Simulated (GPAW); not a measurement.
Consider InAs (zinc-blende (GaAs)1-x(InAs)x, x = 1, F-43m).

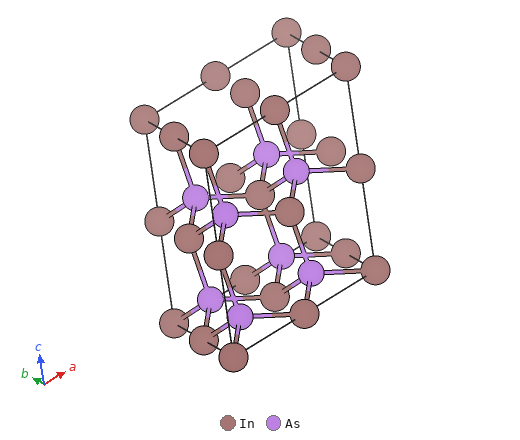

The structure (indium brown, arsenic purple). Bonds to atoms that aren't drawn are left out. Some periodic images of atoms are drawn too.

```cif
data_structure
_symmetry_space_group_name_H-M 'P 1'
_symmetry_Int_Tables_number 1
_cell_length_a 8.5673
_cell_length_b 8.5673
_cell_length_c 8.5673
_cell_angle_alpha 60.000
_cell_angle_beta 60.000
_cell_angle_gamma 60.000
_cell_volume 444.65
loop_
_atom_site_label
_atom_site_type_symbol
_atom_site_fract_x
_atom_site_fract_y
_atom_site_fract_z
_atom_site_occupancy
In1 In 0.00000 0.00000 0.00000 1
As2 As 0.12500 0.12500 0.12500 1
In3 In 0.00000 0.00000 0.50000 1
As4 As 0.12500 0.12500 0.62500 1
In5 In 0.00000 0.50000 0.00000 1
As6 As 0.12500 0.62500 0.12500 1
In7 In 0.00000 0.50000 0.50000 1
As8 As 0.12500 0.62500 0.62500 1
In9 In 0.50000 0.00000 0.00000 1
As10 As 0.62500 0.12500 0.12500 1
In11 In 0.50000 0.00000 0.50000 1
As12 As 0.62500 0.12500 0.62500 1
In13 In 0.50000 0.50000 0.00000 1
As14 As 0.62500 0.62500 0.12500 1
In15 In 0.50000 0.50000 0.50000 1
As16 As 0.62500 0.62500 0.62500 1
```

Absorber: atom 2, with 4 In at 2.62 Å (tetrahedral). Method: GPAW, PBE, excited-electron core hole (neutral cell), 16-atom cell with 8.6 Å between holes, 4×4×4 k points, dipole transitions, Gaussian full width 2.14 eV up to 4 eV, rising linearly to 3.5 eV at 25 eV.

**Question.** What does the As K edge look like?

Main maxima up to 27 eV above the zero (height): 3.2 eV (1.52), 12.4 eV (0.89) and 21.6 eV (1.01). A K edge sees empty p states on the absorber. 

The As K spectrum (energy from the lowest empty level; intensity scaled to a mean of 1 over the first 20 eV):

```tsv
E (eV)	intensity
-2.0	0.02
-0.5	0.43
1.0	1.27
2.5	1.46
4.0	1.45
5.5	1.36
7.0	1.15
8.5	0.72
10.0	0.66
11.5	0.85
13.0	0.88
14.5	0.84
16.0	0.77
17.5	0.75
19.0	0.91
20.5	0.99
22.0	1.00
23.5	0.87
25.0	0.77
26.5	0.92
28.0	1.11
```

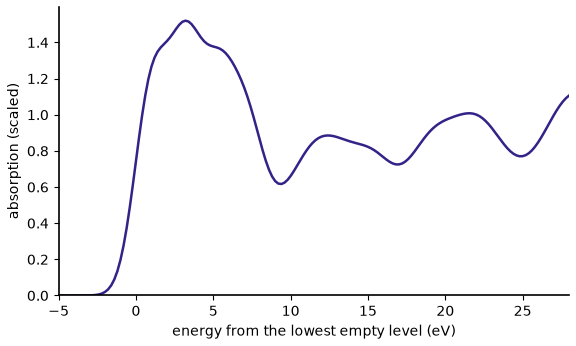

The As K edge.

The script folds with a Gaussian, whereas the core hole's own line is a Lorentzian, so the onset is too steep and the first peak too high. The unit cell's mesh shows no gap over 0.35 eV. That is right for a metallic compound; for a small-gap or correlated insulator it would be the fault of the functional or of the assumed magnetic order, and the hole would be screened too well.

What the underlying runs cost (GPAW, PBE, InAs, 16 atoms, cutoff 400 eV), all on 4 MPI ranks of Arm Neoverse N1, shared host:

| run | k-mesh | spectrum's k-mesh | empty bands | core hole | wall time |
| --- | --- | --- | --- | --- | --- |
| SCF | 4×4×4 | – | – | – | 2.1 min |
| core-level spectrum | 3×3×3 | 4×4×4 | 227 | XCH | 8.3 min |

[Banner, clock and machine lines of the logs are left out without a mark of their own.]

[Logs are printed without paths, hosts, clocks, repeated set-up lines and the standing remarks that a program may print on its own settings, such as how far it seeks lower states.]

[Hosts, paths, dates, database ids (printed as entryN), source tags and the programs' standing remarks are cut or masked in the printed files.]

[Lists of maxima count a maximum above −3 eV only where it reaches 4 % of the highest in the window and stands out from its surroundings by 2 % of it (1.5 % where it reaches 55 %); shoulders and weaker maxima are passed over, and of the rest the first, up to two pre-edge ones and the few strongest are named.]
